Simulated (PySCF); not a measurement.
# C₄H₆I₂N₂Pt: ligand-field states

What do calculations give for the ligand-field states of C₄H₆I₂N₂Pt (`C[N+]#[C-]->[Pt]([I])([I])<-[C-]#[N+]C`)?

Computed with PySCF 2.14.0 and routines of our own; the level stands in each step. Atoms count from 0.

## Step 1: The starting structure

15 atoms, charge 0, states of the metal's open shell are computed; geometry from: GFN2-xTB, shaken.

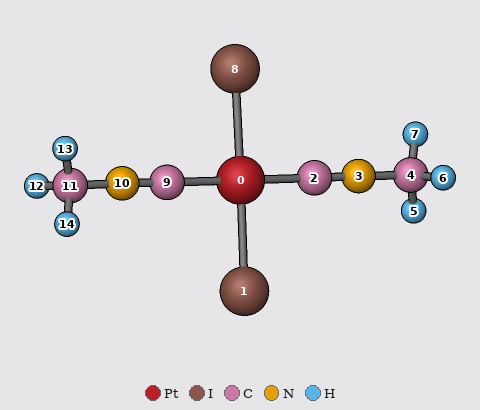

The starting geometry (platinum red, iodine brown, carbon pink, nitrogen amber, hydrogen blue); sticks join atoms by distance alone.

## Step 2: Optimising the geometry at B3LYP-D3(BJ)/def2-SVP

What the job is given:

```
{"job": {"xc": "B3LYP", "basis": "def2-SVP", "d3": "d3bj", "grid": 1, "maxiter": 40, "kind": "geom"}, "charge": 0, "metal": "Pt", "open_shell": "d8"}
Pt    -0.004230     0.004500    -0.007220
I      2.598100     0.007470     0.000840
C     -0.010530     1.936540    -0.007460
N     -0.021790     3.082900     0.004690
C     -0.011170     4.449600    -0.005570
H      0.823420     4.802150    -0.629100
H      0.083530     4.805950     0.989470
H     -0.964570     4.804970    -0.403920
I     -2.618900    -0.017230    -0.056100
C     -0.003310    -1.917170    -0.001610
N     -0.012480    -3.082690    -0.014870
C      0.004730    -4.447640    -0.005040
H     -0.018160    -4.814480    -1.030020
H     -0.858480    -4.823850     0.553140
H      0.910680    -4.817090     0.510640
```

Launch:

```
$ OMP_NUM_THREADS=1 python lf_run.py task.json out
```

This one command runs all jobs of the session in turn.

Log:

```text
step   0  E = -980.44025240  max force = 0.042096
step   1  E = -980.44848880  max force = 0.009037
step   2  E = -980.44969216  max force = 0.003960
step   3  E = -980.44976259  max force = 0.001010
step   4  E = -980.44977021  max force = 0.000521
step   5  E = -980.44977641  max force = 0.000573
step   6  E = -980.44977939  max force = 0.000484
step   7  E = -980.44978090  max force = 0.000105
optimisation converged
```

Wall time 13 min (1 thread of Intel Xeon at 2.50GHz, shared host); peak memory 0.87 GiB.

Relaxation path:

| step | energy from step 0 (eV) | largest force component (eV/Å) |
| --- | --- | --- |
| 0 | 0.0000 | 2.1647 |
| 1 | -0.2241 | 0.4647 |
| 2 | -0.2569 | 0.2036 |
| 3 | -0.2588 | 0.0519 |
| 4 | -0.2590 | 0.0268 |
| 5 | -0.2592 | 0.0295 |
| 6 | -0.2592 | 0.0249 |
| 7 | -0.2593 | 0.0054 |

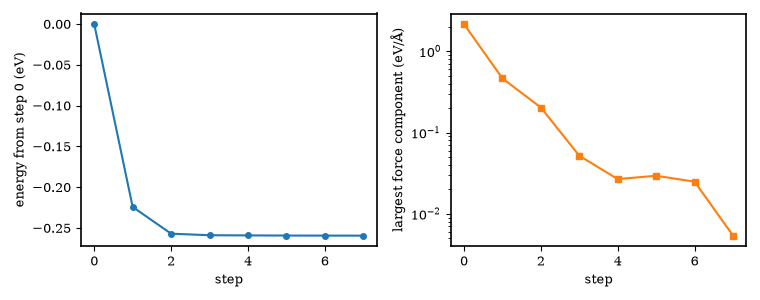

Energy and largest force along the relaxation.

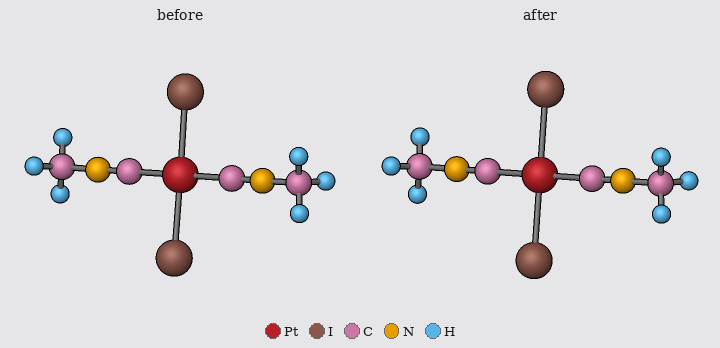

The geometry before (left) and after (right).

Close pairs (by a distance rule), those that changed most:

| bond | before (Å) | after (Å) | change (Å) |
| --- | --- | --- | --- |
| Pt0–I1 | 2.602 | 2.689 | +0.086 |
| Pt0–I8 | 2.615 | 2.688 | +0.073 |
| N10–C11 | 1.365 | 1.413 | +0.047 |
| N3–C4 | 1.367 | 1.413 | +0.046 |
| Pt0–C9 | 1.922 | 1.964 | +0.042 |
| C4–H6 | 1.061 | 1.100 | +0.039 |
| Pt0–C2 | 1.932 | 1.964 | +0.032 |
| C2–N3 | 1.146 | 1.163 | +0.017 |

The next job starts from the end point, and lists it.

```
                         at the end point                value
rotational constants (GHz, main isotopes)  0.500, 0.274, 0.178
                        dipole moment (D)                 0.02
```

## Step 3: Ligand-field states: state-averaged CASSCF

What the job is given:

```
{"job": {"kind": "lf", "basis": {"metal": "x2c-TZVPall", "ligand": "x2c-SVPall"}, "nevpt": true, "tol": 5}, "charge": 0, "metal": "Pt", "open_shell": "d8"}
Pt     0.000000     0.000000     0.000000
I      2.688745    -0.000538     0.000562
C     -0.000232     1.963661     0.001324
N      0.001208     3.127020     0.001265
C      0.002130     4.539547    -0.000420
H      0.824410     4.910380    -0.630510
H      0.140158     4.912169     1.025707
H     -0.955225     4.912362    -0.394155
I     -2.688498     0.001074     0.000562
C      0.000945    -1.963767     0.001324
N      0.002436    -3.127127     0.005638
C      0.004132    -4.539687     0.013973
H     -0.042386    -4.917353    -1.018535
H     -0.869025    -4.909743     0.571890
H      0.924584    -4.908111     0.491037
```

Method: state-averaged CASSCF of the metal d shell, SC-NEVPT2 on the averaged canonical orbitals, state-interaction spin-orbit coupling.

Log:

```text
basis functions 267, electrons 228, active (8e, 5o)
stage 1: DIIS on the effective Fock matrix, level shift 0.30
cycle   1  E = -32899.9744012792  dE = -3.290e+04  max|g| = 6.649e-01
cycle   2  E = -32900.1892626402  dE = -2.149e-01  max|g| = 4.570e-01
cycle   3  E = -32900.6222988540  dE = -4.330e-01  max|g| = 4.669e-01
cycle   4  E = -32900.8379347853  dE = -2.156e-01  max|g| = 1.250e-01
cycle   5  E = -32900.8593302809  dE = -2.140e-02  max|g| = 3.086e-02
cycle   6  E = -32900.8623786592  dE = -3.048e-03  max|g| = 2.384e-02
cycle   7  E = -32900.8637259263  dE = -1.347e-03  max|g| = 1.229e-02
cycle   8  E = -32900.8641928553  dE = -4.669e-04  max|g| = 7.988e-03
cycle   9  E = -32900.8644051050  dE = -2.122e-04  max|g| = 6.154e-03
cycle  10  E = -32900.8645102060  dE = -1.051e-04  max|g| = 4.277e-03
cycle  11  E = -32900.8645617088  dE = -5.150e-05  max|g| = 2.786e-03
cycle  12  E = -32900.8645961286  dE = -3.442e-05  max|g| = 2.247e-03
cycle  13  E = -32900.8646074764  dE = -1.135e-05  max|g| = 1.605e-03
cycle  14  E = -32900.8646164699  dE = -8.993e-06  max|g| = 1.234e-03
cycle  15  E = -32900.8646187040  dE = -2.234e-06  max|g| = 1.302e-03
cycle  16  E = -32900.8645995942  dE =  1.911e-05  max|g| = 1.670e-03
cycle  17  E = -32900.8642960280  dE =  3.036e-04  max|g| = 6.029e-03
cycle  18  E = -32900.8612226877  dE =  3.073e-03  max|g| = 1.965e-02
cycle  19  E = -32900.8509318566  dE =  1.029e-02  max|g| = 5.626e-02
cycle  20  E = -32900.8405987298  dE =  1.033e-02  max|g| = 8.716e-02
stage 2: quasi-Newton rotations from the point of smallest gradient
cycle  22  E = -32900.8646254035  dE = -8.934e-06  max|g| = 8.384e-04
cycle  23  E = -32900.8646332563  dE = -7.853e-06  max|g| = 5.261e-04
cycle  24  E = -32900.8646334952  dE = -2.389e-07  max|g| = 4.758e-04
cycle  25  E = -32900.8646338262  dE = -3.310e-07  max|g| = 7.583e-05
cycle  26  E = -32900.8646338677  dE = -4.155e-08  max|g| = 4.817e-05
cycle  27  E = -32900.8646338842  dE = -1.643e-08  max|g| = 2.953e-05
cycle  28  E = -32900.8646338907  dE = -6.534e-09  max|g| = 2.061e-05
cycle  29  E = -32900.8646338942  dE = -3.492e-09  max|g| = 7.648e-06
converged average energy = -32900.8646338942

 mult deg   label        CASSCF/cm-1   NEVPT2/cm-1
   1   1   1G                  0.0           0.0
   3   1   3F              20136.9       24704.4
   3   1   3P              28886.0       30203.3
   1   1   1G              28274.7       30625.7
   1   1   1G              32902.6       33796.5
   3   1   3F              20575.4       35806.3
   1   1   1D              27107.6       39898.5
   3   1   3F              28736.3       43091.2
   1   1   1G              33764.6       47366.0
   3   1   3F              54143.1       59106.3
   1   1   1G              60363.7       64131.7
   1   1   1G              62134.0       65014.3
   3   1   3F              55810.6       70230.0
   3   1   3F              56541.7       70545.0
   1   1   1G              68837.7       71903.5
   1   1   1D              61041.7       74227.5
   3   1   3F              60573.1       74805.7
   1   1   1G              65221.6       77380.9
   3   1   3P              65512.2       78060.9
   1   1   1G              70409.9       82565.0
   1   1   1G              72128.4       83932.6
   3   1   3P              70487.2       90559.3
   1   1   1G              77016.1       96393.0
   1   1   1G              79787.4       99957.9
   1   1   1S              93059.9      107148.8

spin-orbit levels / cm-1
      0.00  x1  1G 0.98
  23379.13  x1  3F 0.85 3P 0.10 3F 0.05
  23474.42  x1  3F 0.85 3P 0.11
  23557.36  x1  3F 0.89 3F 0.05 1G 0.05
  27831.82  x1  1G 0.54 3P 0.39 3F 0.05
  31054.65  x1  3P 0.85 3F 0.07 3F 0.07
  31136.84  x1  3P 0.83 3F 0.09 1D 0.03
  31567.93  x1  3P 0.50 3F 0.23 1G 0.23
  33562.17  x1  1G 0.58 3F 0.31 3F 0.10
  36207.44  x1  3F 0.81 3F 0.07 1G 0.07
  36389.77  x1  3F 0.56 1G 0.19 3F 0.14
  36458.48  x1  3F 0.50 1G 0.35 3F 0.08
  38980.93  x1  1D 0.67 3F 0.26 3P 0.04
  45304.58  x1  3F 0.82 3F 0.14
  45412.41  x1  3F 0.81 3F 0.15 1G 0.03
  45822.44  x1  3F 0.70 1D 0.26
  48893.83  x1  1G 0.90 3F 0.07
  56633.39  x1  3F 0.76 1G 0.10 3F 0.05
  58436.69  x1  3F 0.88 3F 0.08
  59152.82  x1  3F 0.95 1D 0.04
  63156.32  x1  1G 0.57 3F 0.28 3F 0.08
  63558.88  x1  1G 0.66 3F 0.20 3F 0.08
  67461.64  x1  3F 0.33 1G 0.24 3F 0.23
  67721.59  x1  3F 0.51 1G 0.26 3F 0.11
  69542.79  x1  3F 0.56 1D 0.26 3P 0.11
  70059.71  x1  3F 0.65 1G 0.11 3F 0.09
  72433.63  x1  3F 0.57 3F 0.24 3F 0.10
  72513.80  x1  3F 0.30 1G 0.24 3F 0.19
  72796.70  x1  3F 0.41 1D 0.36 3P 0.22
  73634.07  x1  3F 0.66 3F 0.18 1G 0.14
```

Wall time 4.6 min (1 thread of Intel Xeon at 2.50GHz, shared host); peak memory 1.1 GiB.

Warnings kept with the result: an active orbital is not mainly the metal shell.

An active orbital is only 56 % metal, under the run's own bar for a metal shell, so levels, ζ, ground spin and magnetism of this run may not be those of the metal's shell and are not read here.

## Step 4: What came out

```
                            quantity                 value
rotational constants (main isotopes)  0.50, 0.27, 0.18 GHz
```

The optimisation took 7 steps and gained 0.259 eV; among the close pairs (by a distance rule), Pt0–I1 changed most, from 2.602 to 2.689 Å. No frequency check was run at this level, so the end point may be a saddle. Step 3 is set aside: its active space failed the test for the metal's shell.
